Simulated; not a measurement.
CoAu

Input file:

```
crystal:
  lattice:
    - [-6.17703, 4.036142, 1.767059]
    - [6.074303, 3.878495, -1.759945]
    - [-2.064026, -3.936973, -5.514564]
  atoms:
    - { symbol: Co, position: [0.0568132343, 0.6609688702, 0.7673972124], spin: 2.1 }
    - { symbol: Co, position: [0.1523040486, 0.385558108, 0.5899653896], spin: 2.04 }
    - { symbol: Co, position: [0.6128173622, 0.2244307407, 0.7954241567], spin: 2.04 }
    - { symbol: Co, position: [0.6797625631, 0.5335719906, 0.7109387466], spin: 2.05 }
    - { symbol: Co, position: [0.7220188316, 0.9148990261, 0.5895564343], spin: 2.05 }
    - { symbol: Co, position: [0.7514483518, 0.2516644837, 0.5162930916], spin: 2.03 }
    - { symbol: Co, position: [0.7979791198, 0.6143681463, 0.4149655762], spin: 2.11 }
    - { symbol: Co, position: [0.8438041439, 0.9363299858, 0.3074622227], spin: 2.07 }
    - { symbol: Co, position: [0.54494513, 0.5116847757, 0.0137630818], spin: 2.11 }
    - { symbol: Co, position: [0.9139012453, 0.6417096371, 0.0937767138], spin: 2.1 }
    - { symbol: Au, position: [0.0315959816, 0.3645432092, 0.9038546391] }
    - { symbol: Au, position: [0.5417842147, 0.8031289388, 0.8613783938] }
    - { symbol: Au, position: [0.1465658067, 0.0725672192, 0.7042565201] }
    - { symbol: Au, position: [0.2407888416, 0.7568886152, 0.5070561775] }
    - { symbol: Au, position: [0.3058417073, 0.1091012953, 0.4074520813] }
    - { symbol: Au, position: [0.3801592701, 0.4745264074, 0.335197911] }
    - { symbol: Au, position: [0.422260386, 0.8044200874, 0.20100094] }
    - { symbol: Au, position: [0.9911306397, 0.9821567021, 0.998707941] }
    - { symbol: Au, position: [0.4495744989, 0.144184064, 0.0815453761] }
    - { symbol: Au, position: [0.8814523444, 0.2929201732, 0.2066322487] }
basis:
  ecutwfc: 420
kpoints:
  mp_grid: { grid: [6, 6, 6] }
hamiltonian:
  xc: pbe
scf:
  occupations: { method: gaussian, width: 0.1 }
  lower_state_search: "off"
  n_extra_bands: 20
output:
  forces: true
  stress: true
  eigenvalues: true
  populations: true
  dos:
    method: { smearing: { sigma: 0.1, scheme: gaussian } }
    projected: true
    de: 0.02
  write_density: true
  write_potential: true
  elf: true
  volumetric_format: npy
magnetization:
  spin_polarized: true
```

Command:

```sh
dft run input.yaml --threads 4 --pin off --max-ram 9216MiB --backend cpu --events-out ev --progress --plain --runs-dir out
```

Below, planes, directions and counts refer to the conventional cell (a = 7.08 Å, b = 7.13 Å, c = 7.42 Å, α = 103.06°, β = 110.15°, γ = 112.32°).

Space group P1; a generated structure, not necessarily the stable one; spin-polarised.

Theory: DFT PBE, scalar-relativistic, plane waves, PAW.

In a PAW calculation such maps are meaningful between the atoms, not at the nuclei.

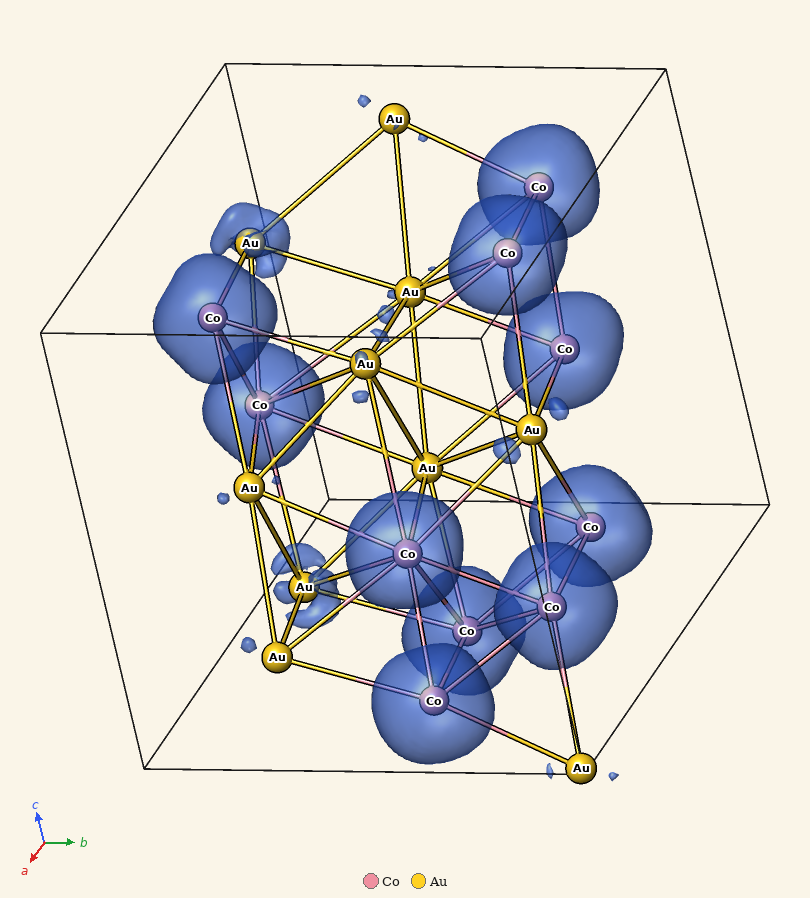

Figure 1. Isosurfaces of the magnetisation density (up minus down) at +0.04 (blue) and −0.04 e/Å³ (red), seen at an oblique angle. Sticks mark near contacts.

Question: Describe the spin distribution.

Answer: The spin density sits on Co: +1.9 μB (×10) in one cell of 20 atoms, with smaller moments on other sites: Au (up to +0.08 μB): parallel moments (a ferromagnetic arrangement) in this solution. The cell of the calculation (20 atoms) carries 18.2 μB of net spin moment. Only one sign reaches the isovalue.

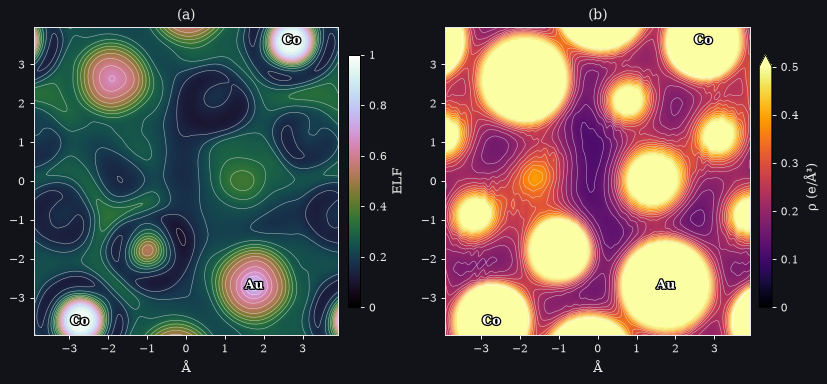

Figure 2. (a) electron localisation function; (b) valence electron density on the (100) plane of the conventional cell.

Question: Interpret the plot.

Answer:
- Atoms in the plane: Co and Au.
- Atoms just off the plane (Co, 0.5 Å away and Au, 0.3 Å away) can leave unmarked features too.
- Between the atoms the lowest density in this plane is 0.11 e/Å³.
- The features right at Co and Au lie inside the PAW spheres, where the map follows smoothed inner orbitals and isn't to be read closely.

Question: Metal or insulator at this level of theory?

Answer: It is metallic or semimetallic at this level of theory: no gap opens.

Run time: the PBE single point behind this (20 atoms in its input) needed 13 min of wall time on 4 threads of Intel Xeon 6975P-C (Granite Rapids), with a peak memory of 8.2 GiB. The host was shared, and the program was a development build.
